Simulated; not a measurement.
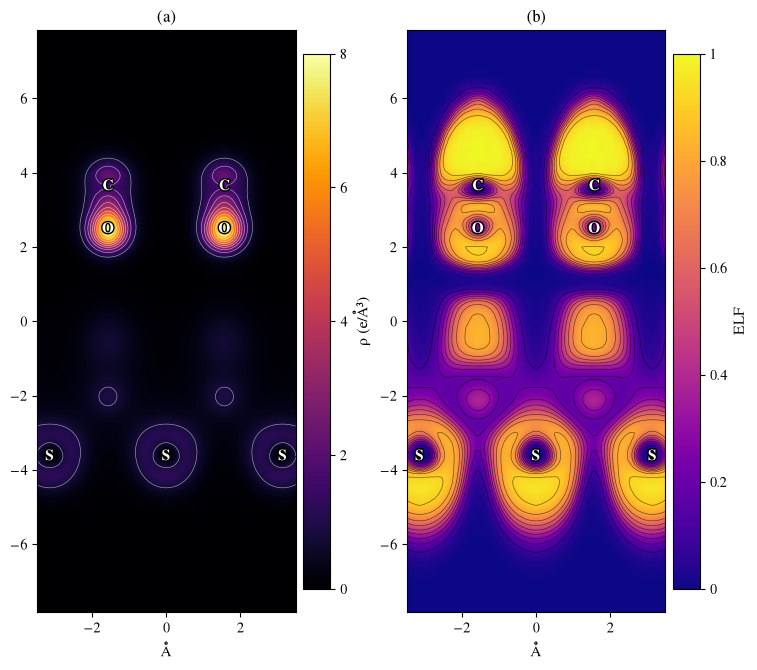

The picture shows: MoCS2O (slab). (a) valence charge density (pseudo); (b) ELF on the (100) plane of the calculation cell, a cut from vacuum to vacuum.

Not relaxed (largest force 1.7 eV/Å); computed without spin polarisation.

Level of theory: DFT PBE+D3(BJ), scalar-relativistic, plane waves, PAW.

```
Mo S O C
1.0
     3.13481    0.00000    0.00000
    -1.56740    2.71482    0.00000
     0.00000    0.00000   21.76890
Mo S O C
1 2 1 1
Direct
  0.00000 0.00000 0.25768
  0.33333 0.66667 0.33162
  0.66667 0.33333 0.18375
  0.66667 0.83333 0.46483
  0.66667 0.83333 0.51766
```

What does the map show?

- The plane passes through S, O and C nuclei.
- Atoms just off the plane (Mo, 0.9 Å away and S, 0.9 Å away) can leave unmarked features too.
- C–O (1.15 Å): ρ at the midpoint is about 4 e/Å³; the ELF peaks at about 0.85 between the atoms.
- The density dies away to nearly zero in the vacuum.
- The ELF also peaks beside O, away from the bonds: lone-pair regions.

Does the calculation make it a metal, or give it a gap?

It is gapless in this calculation (a metal or semimetal).

The PBE+D3(BJ) single point behind this (5 atoms in its input) took 10 s of wall time on one thread of Intel Xeon Platinum 8124M (Skylake/Cascade Lake), with a peak memory of 0.45 GiB. The host was shared, so the time is rough. The program was a development build.
